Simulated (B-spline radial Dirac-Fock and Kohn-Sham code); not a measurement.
Francium in charge state +4 (Fr⁴⁺) ([Xe] 4f14 5d10 6s2 6p3). Computed with a B-spline radial code: Dirac–Fock ΔSCF energies in intermediate coupling of the two holes, Coulomb rates, valence shells as spectators.

Predict the main features of the following plot. The Auger multiplet of an M5 hole with both final holes in N67, lines labelled by the leading pair of holes and J, broadened by 0.30 eV full width. Kinetic energies count from the vacuum level; very weak lines are left out. Lines are named by their largest jj component, which in light atoms can differ from the customary names.

The strongest line is M5-N6N7 J=6 at 2.3944 keV (44 % of the multiplet), followed by M5-N7N7 J=6 at 2.4092 keV (21 %), M5-N7N7 J=4 at 2.4078 keV (9.2 %), M5-N6N7 J=5 at 2.4023 keV (9.2 %). The lines shown span 2.389 keV to 2.409 keV.

Here it is:

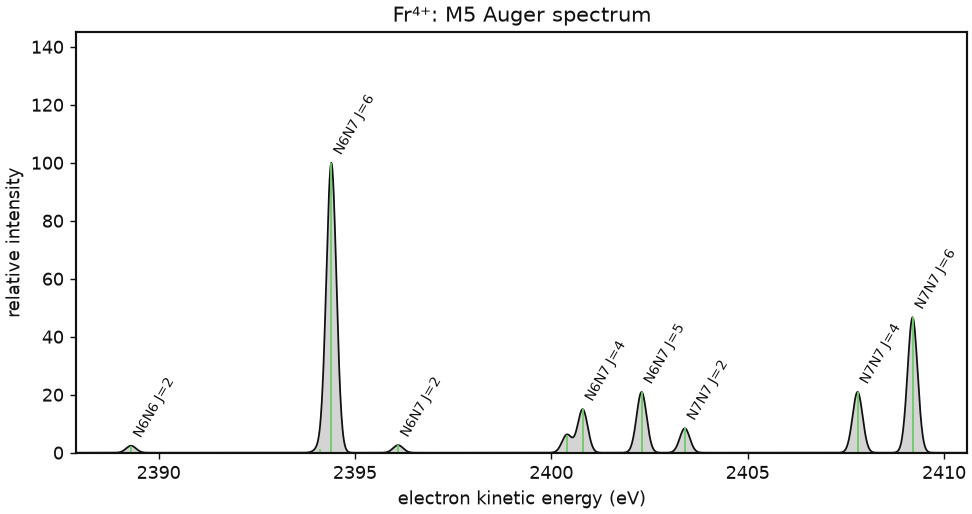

Time and hardware: the run behind this took 67 s of wall time on one thread of Arm Neoverse V1. The host was shared with other jobs.
